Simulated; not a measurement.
# Simulated STM of Ir(311), part 2 of 3

What would an STM show on Ir(311) at several biases?

Plane-wave DFT, PBE, built-in PAW (the session's first sound run).

So far, work function, upper face (eV): step 2 (relaxing the slab) 5.30.

**3. Band densities for the images**

This step: plane-wave DFT, PBE, built-in PAW; Tersoff-Hamann images.

In the Tersoff-Hamann model the current follows the density of the states between the Fermi level and the bias, at the tip's place. That density is a faint tail, so the mesh is dense, empty bands are added and converged tightly, and narrow windows give the spectrum.

File input.yaml:

```yaml
crystal:
  lattice:
    - [2.71529004, 0.0, 0.0]
    - [-1.35764502, 4.50279913, 0.0]
    - [0.0, 0.0, 25.1046249423]
  atoms:
    - { symbol: Ir, position: [0.81818182, 0.63636364, 0.3385830308] }
    - { symbol: Ir, position: [0.09090909, 0.18181818, 0.3847021649] }
    - { symbol: Ir, position: [0.3647543904, 0.7294968609, 0.4292839369] }
    - { symbol: Ir, position: [0.6375811199, 0.2738886289, 0.4774014923] }
    - { symbol: Ir, position: [0.9095508401, 0.8183725562, 0.5226579138] }
    - { symbol: Ir, position: [0.1793406143, 0.3578424604, 0.5682481947] }
    - { symbol: Ir, position: [0.458734313, 0.9154394456, 0.6203152035] }
    - { symbol: Ir, position: [0.7327592188, 0.4643256758, 0.6566446197] }
kpoints:
  mp_grid: { grid: [22, 14, 1] }
hamiltonian:
  xc: pbe
scf:
  occupations: { method: fermi_dirac, width: 0.05 }
  convergence: { dr2_threshold: 1.0e-09 }
  n_extra_bands: 18
efield:
  axis: 3
  dipole_correction: true
  ramp_position: 0.97
  ramp_width: 0.06
output:
  band_densities:
    - { e_range: [-0.2, 0] }
    - { e_range: [-0.7, 0] }
    - { e_range: [-1.5, 0] }
    - { e_range: [0, 0.2] }
    - { e_range: [0, 0.7] }
    - { e_range: [0, 1.5] }
    - { e_range: [-2.0, -1.8] }
    - { e_range: [-1.8, -1.6] }
    - { e_range: [-1.6, -1.4] }
    - { e_range: [-1.4, -1.2] }
    - { e_range: [-1.2, -1.0] }
    - { e_range: [-1.0, -0.8] }
    - { e_range: [-0.8, -0.6] }
    - { e_range: [-0.6, -0.4] }
    - { e_range: [-0.4, -0.2] }
    - { e_range: [0.2, 0.4] }
    - { e_range: [0.4, 0.6] }
    - { e_range: [0.6, 0.8] }
    - { e_range: [0.8, 1.0] }
    - { e_range: [1.0, 1.2] }
    - { e_range: [1.2, 1.4] }
    - { e_range: [1.4, 1.6] }
    - { e_range: [1.6, 1.8] }
    - { e_range: [1.8, 2.0] }
  band_residual_tolerance: 0.0001
  dos: { projected: true, e_range: [-5, 4] }
  write_potential: true
  write_density: true
  volumetric_format: npy
```

The run is started by

```sh
$ dft run input.yaml --threads 4 --pin off --max-ram 6144MiB --backend cpu --events-out ev --progress --plain --runs-dir out
```

Numbers of over 12 decimals in the logs are rounded to 6 here.

What it wrote:

```text
[...]
Crystal: 8 atoms, lattice volume = 306.939 Å³
Basis set: ecut = 420 eV, 6049 PW (Γ)
Bands: 86, of which v1, the nominal top of the filled ones, is band 68 counted from 1 (67 counted from 0)
Symmetry: 1 space group operations
[...]
k-points: 156 of 308 (time reversal used)
[...]
SCF iter   1: F=—  HF=-95478.076098 eV  |F-HF|=—  |Δ(HF+E_count)|=         —  Δρ=9.42e-3  dr2=2.69e0  ethr=1.77e-3  p=-0.020 e·Å  D=-1.17e-2 V/Å  ΔV_dip=0.29 eV  dr2_dipole=4.60e-1  V_vac-E_F(+/−)=5.15/4.86 eV  ⟨swp⟩=7.7  Hψ=56801  notcnv=0  defer=505
[...]
SCF iter  11: F=-95478.030585 eV  HF=-95478.030585 eV  |F-HF|=6.69e-10  |Δ(HF+E_count)|=   3.67e-9  Δρ=3.26e-7  dr2=6.64e-10  ethr=1.00e-12  p=-0.010 e·Å  D=-5.80e-3 V/Å  ΔV_dip=0.15 eV  dr2_dipole=2.32e-12  V_vac-E_F(+/−)=5.31/5.16 eV  ⟨swp⟩=20.6  Hψ=53565  notcnv=0
SCF 1 converged in 11 iterations: F = -95478.030585 eV  dr2 = 6.64e-10
[...]
NSCF: frozen V_eff on 24 k-points
efield: sawtooth ramp at fractional position 0.9700 (kept from the solve that this one continues, or follows in the run), width 0.0600; the density the first Hamiltonian is built on has a dipole p = -0.010 e·Å; the dipole correction subtracts the counter field D = -5.80e-3 V/Å, which shifts the + side's vacuum level by +0.15 eV against the − side's; the planar-averaged density in the ramp window peaks in size at 4.0e-6 e/Å³
WARN: The output density's exchange-correlation potential varies sharply where the density is thin. Do not read a vacuum level from v_tot or v_xc, or from such a field of the output density. On a cell that repeats whose density bears no net charge and no dipole along the vacuum's axis use v_es (v_loc + v_h of the components); under efield.dipole_correction with no amplitude use v_es + v_field, which holds any externa [...]
SCF converged after 11 iterations
Free energy (F): -95478.030585 eV
[...]
Internal energy: -95477.951921 eV  (E = F + TS)
E sigma→0 (E₀):  -95477.991253 eV
Entropy (-TS):   -0.078665 eV (-9.833 meV/atom)
Fermi energy:    6.154814 eV
Dipole field:    D = -0.005805 V/Å  (p = -0.009846 e·Å, saw-weighted, corrected)
Work function:   Φ+ = 5.3100 eV   Φ− = 5.1643 eV
[...]
--- Band table (eV; the first three rows and the last of 156) ---
  k-point 0: bands = [... 64 lower, 4.9836, 5.1856, 5.2942, 5.7288, 5.9117, 6.1889, 6.4261, 6.4995, ... 14 higher]
  k-point 1: bands = [... 64 lower, 5.0143, 5.1365, 5.3401, 5.7740, 5.8557, 6.1978, 6.3214, 6.5292, ... 14 higher]
  k-point 2: bands = [... 64 lower, 5.0245, 5.2112, 5.4049, 5.7357, 5.8608, 6.2126, 6.2294, 6.5080, ... 14 higher]
  k-point 155: bands = [... 64 lower, 6.4599, 6.6642, 6.8090, 6.9016, 7.0868, 7.1937, 7.4601, 7.5762, ... 14 higher]
--- Band densities, each state counted as filled ---
  window                                       electrons  max residual (eV)  cut levels
  e_range: [-0.2, 0]                            1.915584             5.0e-6           0
  e_range: [-0.7, 0]                            7.461039             5.0e-6           0
  e_range: [-1.5, 0]                           15.480519             5.0e-6           0
  e_range: [0, 0.2]                             1.759740             4.9e-5           0
  e_range: [0, 0.7]                             7.019481             4.9e-5           0
  e_range: [0, 1.5]                            14.090909             4.9e-5           0
  e_range: [-2, -1.8]                           1.759740             3.0e-6           0
  e_range: [-1.8, -1.6]                         1.896104             2.9e-6           0
  e_range: [-1.6, -1.4]                         1.876623             3.0e-6           0
  e_range: [-1.4, -1.2]                         2.116883             3.0e-6           0
  e_range: [-1.2, -1]                           2.103896             2.9e-6           0
  e_range: [-1, -0.8]                           1.831169             3.0e-6           0
  e_range: [-0.8, -0.6]                         1.727273             2.8e-6           0
  e_range: [-0.6, -0.4]                         2.279221             3.1e-6           0
  e_range: [-0.4, -0.2]                         2.357143             3.2e-6           0
  e_range: [0.2, 0.4]                           1.954545             4.3e-5           0
  e_range: [0.4, 0.6]                           2.155844             4.5e-5           0
  e_range: [0.6, 0.8]                           2.201299             3.4e-5           0
  e_range: [0.8, 1]                             2.337662             3.4e-5           0
  e_range: [1, 1.2]                             1.902597             3.5e-5           0
  e_range: [1.2, 1.4]                           1.279221             3.3e-5           0
  e_range: [1.4, 1.6]                           0.837662             3.3e-5           0
  e_range: [1.6, 1.8]                           0.474026             3.5e-5           0
  e_range: [1.8, 2]                             0.474026             2.2e-5           0
```

Wall time 2.9 min (4 threads of Arm Neoverse V2, shared host); peak memory 3.8 GiB.

Numbers from this step:

- energy at zero smearing: -95477.9913 eV
- work function, upper face: 5.310 eV
- work function, lower face: 5.164 eV
- dipole along the normal: -0.009846 e·Å
- decay constant at -0.2 V: 1.270 Å⁻¹
- decay constant at -0.7 V: 1.296 Å⁻¹
- decay constant at -1.5 V: 1.315 Å⁻¹
- decay constant at +0.2 V: 1.206 Å⁻¹
- decay constant at +0.7 V: 1.216 Å⁻¹
- decay constant at +1.5 V: 1.169 Å⁻¹
- step between the vacuum levels: 0.1457 eV

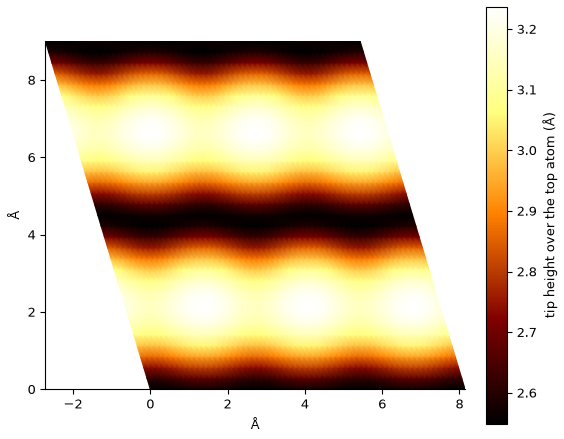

Tip height over the top atom over a1 and a2. Constant current at the density 5.131e-04 e/Å^3, sample bias +1.5 V. The cell is repeated, with its origin at the lower left corner.

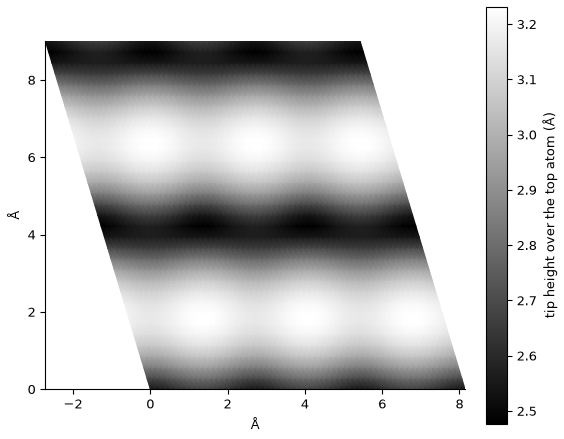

Tip height over the top atom over a1 and a2. Constant current at the density 6.354e-05 e/Å^3, sample bias -0.2 V. The cell is repeated, with its origin at the lower left corner.

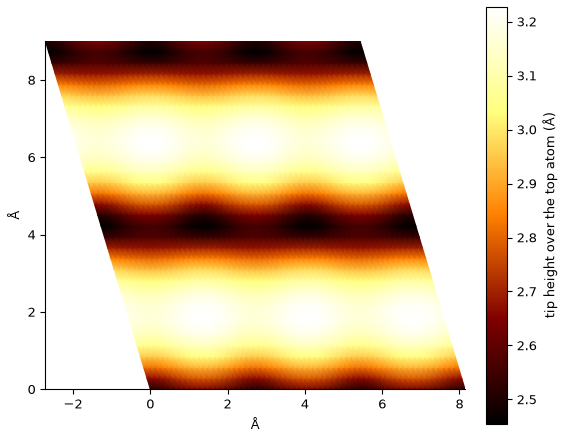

Tip height over the top atom over a1 and a2. Constant current at the density 2.486e-04 e/Å^3, sample bias -0.7 V. The cell is repeated, with its origin at the lower left corner.

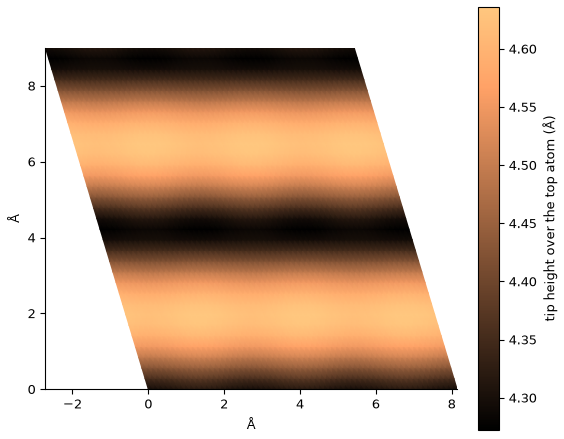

Tip height over the top atom over a1 and a2. Constant current at the density 5.136e-06 e/Å^3, sample bias -0.7 V. The cell is repeated, with its origin at the lower left corner.

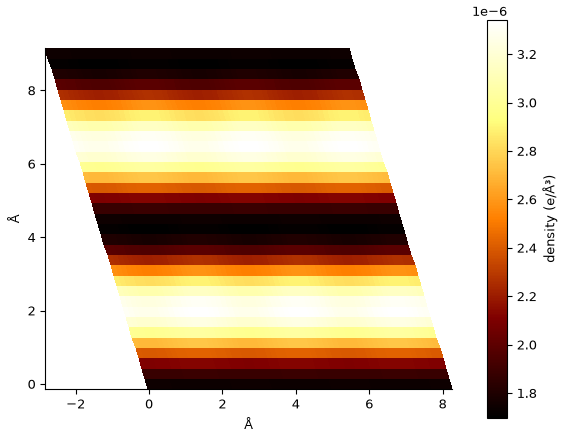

Density over a1 and a2. Constant height 4.5 Å over the top atom, sample bias +0.2 V. The cell is repeated, with its origin at the lower left corner.

Local density of states 4 A over the top atom against energy, zero at the Fermi level; values in e/(Å³ eV):

| energy (eV) | mean over the cell | over Ir (atom 8) |
| --- | --- | --- |
| -1.90 | 3.5e-6 | 3.8e-6 |
| -1.70 | 5.9e-6 | 6.9e-6 |
| -1.50 | 9.0e-6 | 1.1e-5 |
| -1.30 | 1.4e-5 | 1.8e-5 |
| -1.10 | 1.3e-5 | 1.6e-5 |
| -0.90 | 1.1e-5 | 1.6e-5 |
| -0.70 | 1.6e-5 | 2.2e-5 |
| -0.50 | 3.0e-5 | 4.7e-5 |
| -0.30 | 2.9e-5 | 4.6e-5 |
| -0.10 | 2.5e-5 | 3.9e-5 |
| 0.10 | 4.2e-5 | 6.0e-5 |
| 0.30 | 2.4e-5 | 3.7e-5 |
| 0.50 | 3.5e-5 | 5.5e-5 |
| 0.70 | 3.6e-5 | 5.8e-5 |
| 0.90 | 3.7e-5 | 5.3e-5 |
| 1.10 | 3.1e-5 | 4.6e-5 |
| 1.30 | 3.6e-5 | 5.1e-5 |
| 1.50 | 1.5e-5 | 2.3e-5 |
| 1.70 | 6.7e-5 | 9.1e-5 |
| 1.90 | 6.6e-5 | 9.0e-5 |

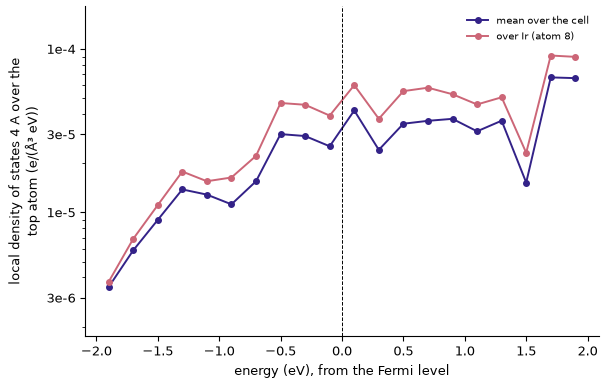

Local density of states 4 A over the top atom, plotted against energy.

States from -1.5 to 0 eV. The planar mean of the window's density by height over the top atom:

| height over the top atom (Å) | planar mean of the window's density (e/Å³) |
| --- | --- |
| 1.50 | 0.0177 |
| 1.75 | 0.00961 |
| 2.00 | 0.00510 |
| 2.25 | 0.00269 |
| 2.50 | 0.00142 |
| 2.75 | 7.5e-4 |
| 3.00 | 3.9e-4 |
| 3.25 | 2.0e-4 |
| 3.50 | 1.1e-4 |
| 3.75 | 5.5e-5 |
| 4.00 | 2.9e-5 |
| 4.25 | 1.5e-5 |
| 4.50 | 7.6e-6 |
| 4.75 | 3.9e-6 |
| 5.00 | 2.0e-6 |
| 5.25 | 1.1e-6 |
| 5.50 | 5.4e-7 |
| 5.75 | 2.8e-7 |
| 6.00 | 1.5e-7 |
| 6.25 | 7.6e-8 |
| 6.50 | 3.9e-8 |
| 6.75 | 2.0e-8 |
| 7.00 | 1.1e-8 |

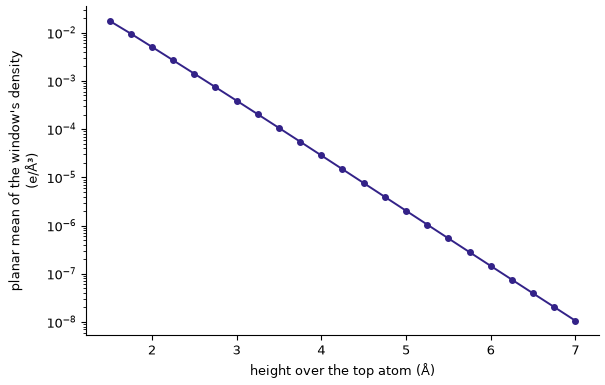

Planar mean of the window's density, plotted against height over the top atom.

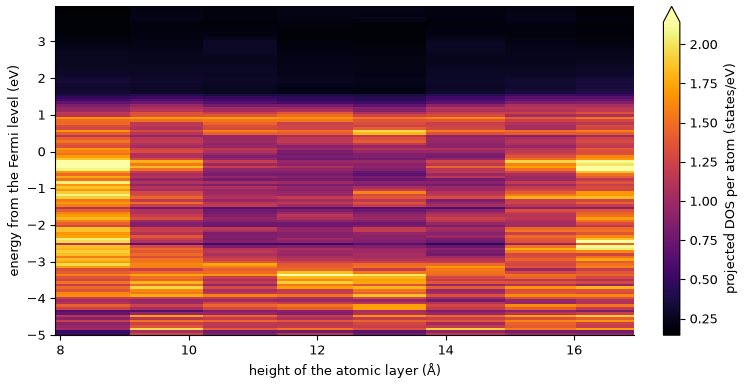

Projected DOS per atom over height of the atomic layer and energy from the Fermi level. Layers: Ir Ir Ir Ir Ir Ir Ir Ir from below.

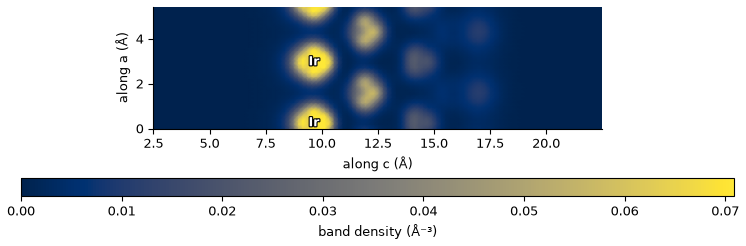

Band density in the ca plane at fractional y = 0.182, with atoms of Ir within 0.2 Å of it. The far vacuum is left out of the map.

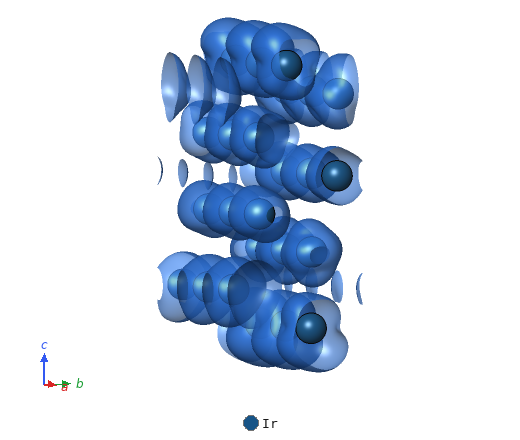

Surface of band density = 0.017 Å⁻³, which holds about 70 % of the integral of its size. 3×1×1 cells are drawn.

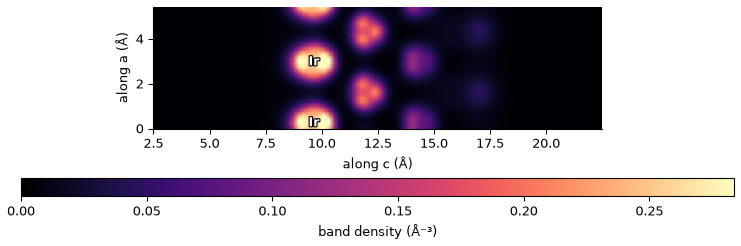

Band density in the ca plane at fractional y = 0.182, with atoms of Ir within 0.2 Å of it. The far vacuum is left out of the map.

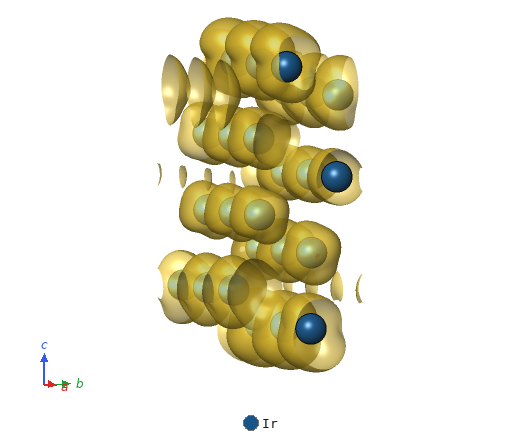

Surface of band density = 0.066 Å⁻³, which holds about 70 % of the integral of its size. 3×1×1 cells are drawn.

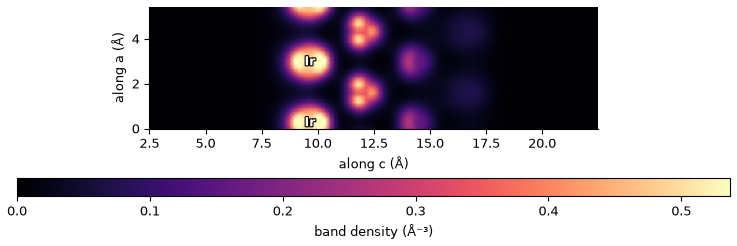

Band density in the ca plane at fractional y = 0.182, with atoms of Ir within 0.2 Å of it. The far vacuum is left out of the map.

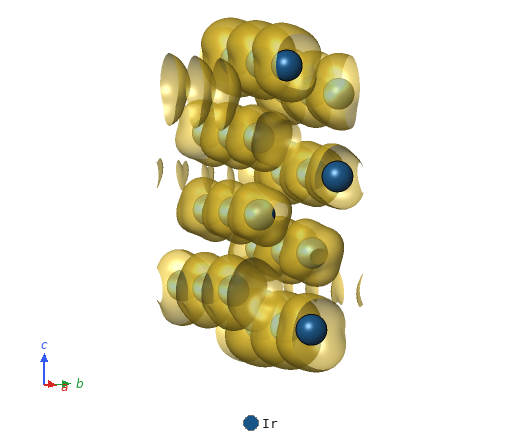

Surface of band density = 0.12 Å⁻³, which holds about 70 % of the integral of its size. 3×1×1 cells are drawn.

By hand: a state at energy E under a flat barrier decays with κ = 0.512 √(barrier in eV) Å⁻¹. For the window at +0.2 V the mean barrier is 5.31 − (+0.10) = 5.21 eV, so κ = 1.17 Å⁻¹ for states at the zone centre; the fit gives 1.21 Å⁻¹. It is larger, as for states with momentum along the surface, which decay faster.

Over the biases and setpoints the corrugation runs from 0.28 to 0.78 Å.

**4. The same run with other settings**

A run with a changed input: it repeats the earlier run that gave the images with kpoints.mp_grid.grid from [22, 14, 1] to [6, 4, 1]; its output block differs too.

input.yaml, the sections that differ from step 3:

```yaml
kpoints:
  mp_grid: { grid: [6, 4, 1] }
output:
  band_densities: [{ e_range: [-0.7, 0] }, { e_range: [0, 0.7] }]
  write_potential: true
  write_density: true
  volumetric_format: npy
# crystal, hamiltonian, scf, efield: as in step 3
```

What it wrote:

```text
[...]
Crystal: 8 atoms, lattice volume = 306.939 Å³
Basis set: ecut = 420 eV, 6049 PW (Γ)
Bands: 86, of which v1, the nominal top of the filled ones, is band 68 counted from 1 (67 counted from 0)
Symmetry: 1 space group operations
[...]
k-points: 14 of 24 (time reversal used)
[...]
SCF iter   1: F=—  HF=-95477.953404 eV  |F-HF|=—  |Δ(HF+E_count)|=         —  Δρ=9.70e-3  dr2=2.46e0  ethr=1.77e-3  p=-0.020 e·Å  D=-1.17e-2 V/Å  ΔV_dip=0.29 eV  dr2_dipole=3.42e-1  V_vac-E_F(+/−)=5.18/4.89 eV  ⟨swp⟩=7.4  Hψ=5037  notcnv=0  defer=55
[...]
SCF iter  12: F=-95477.910150 eV  HF=-95477.910150 eV  |F-HF|=8.73e-11  |Δ(HF+E_count)|=   3.19e-9  Δρ=1.83e-7  dr2=2.88e-10  ethr=1.00e-12  p=-0.013 e·Å  D=-7.43e-3 V/Å  ΔV_dip=0.19 eV  dr2_dipole=3.44e-11  V_vac-E_F(+/−)=5.28/5.10 eV  ⟨swp⟩=14.1  Hψ=3879  notcnv=0
SCF 1 converged in 12 iterations: F = -95477.910150 eV  dr2 = 2.88e-10
[...]
SCF converged after 12 iterations
Free energy (F): -95477.910150 eV
[...]
Internal energy: -95477.822537 eV  (E = F + TS)
E sigma→0 (E₀):  -95477.866344 eV
Entropy (-TS):   -0.087613 eV (-10.952 meV/atom)
Fermi energy:    6.167724 eV
Dipole field:    D = -0.007435 V/Å  (p = -0.012612 e·Å, saw-weighted, corrected)
Work function:   Φ+ = 5.2822 eV   Φ− = 5.0956 eV
[...]
--- Band table (eV; the first three rows and the last of 14) ---
  k-point 0: bands = [... 64 lower, 5.0439, 5.2370, 5.3448, 5.7720, 5.9488, 6.2131, 6.4706, 6.5465, ... 14 higher]
  k-point 1: bands = [... 64 lower, 5.2486, 5.4246, 5.5707, 5.7597, 5.9589, 6.0893, 6.3144, 6.3856, ... 14 higher]
  k-point 2: bands = [... 64 lower, 5.9008, 5.9877, 6.0019, 6.0154, 6.1125, 6.4222, 6.8502, 6.9147, ... 14 higher]
  k-point 13: bands = [... 64 lower, 6.4991, 6.7016, 6.8536, 6.9551, 7.1351, 7.2406, 7.5158, 7.6307, ... 14 higher]
--- Band densities, each state counted as filled ---
  window                                       electrons  max residual (eV)  cut levels
  e_range: [-0.7, 0]                            7.250000             3.7e-6           0
  e_range: [0, 0.7]                             6.916667             1.5e-4           0
```

It took 12 s on 4 threads; peak memory 0.94 GiB.

| quantity | this run | earlier run | difference |
| --- | --- | --- | --- |
| work function, upper face (eV) | 5.282 | 5.310 | -0.028 |
| work function, lower face (eV) | 5.096 | 5.164 | -0.069 |
| dipole along the normal (e·Å) | -0.01261 | -0.009846 | -0.0028 |
| decay constant at -0.7 V (Å⁻¹) | 1.315 | 1.296 | 0.019 |
| corrugation at -0.7 V, setpoint from 3 Å (Å) | 0.7742 | 0.7753 | -0.0011 |
| decay constant at +0.7 V (Å⁻¹) | 1.201 | 1.216 | -0.015 |
| corrugation at +0.7 V, setpoint from 3 Å (Å) | 0.6788 | 0.7286 | -0.050 |

What moves beyond 0.01 in its unit (for the dipole 0.5 % and 5e-5 e·Å, for corrugations under 0.1 Å a tenth of their size): dipole along the normal (-0.00277 e·Å), work function, lower face (-0.0687 eV), corrugation at +0.7 V, setpoint from 3 Å (-0.0498 Å), work function, upper face (-0.0278 eV) and decay constant at -0.7 V (+0.0189 Å⁻¹), among others.

The change shows in the results, which are not taken further.

(Part 2 of 3 ends here.)

[Logs are printed without paths, hosts, clocks, repeated set-up lines and the standing remarks that a program may print on its own settings, such as how far it seeks lower states.]

[Hosts, paths, dates, database ids (printed as entryN), source tags and the programs' standing remarks are cut or masked in the printed files.]
